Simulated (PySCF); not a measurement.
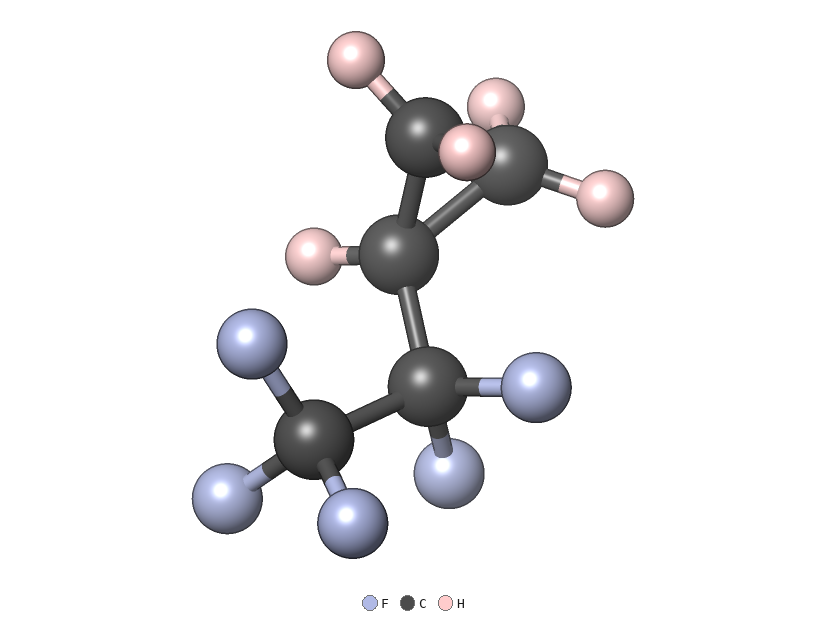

Geometry: an image of a reaction path computed with GFN2-xTB, not a minimum. Level of theory: PBE0/pcSseg-1, gas phase (PySCF 2.14.0).

What does the calculation give?

The species is C5H5F5 (`FC(F)(F)C(F)(F)C1CC1`).
- dipole moment: 2.61 D
- HOMO energy (Kohn–Sham orbital): −9.26 eV
- LUMO energy (Kohn–Sham orbital): 1.18 eV
- HOMO–LUMO gap: 10.44 eV

Time and hardware: the PBE0/pcSseg-1 NMR shielding run behind this (15 atoms in its input) took 15 s (wall time) on one thread of AMD EPYC 9R45, with a peak memory of 0.92 GiB. The host was shared with other jobs.
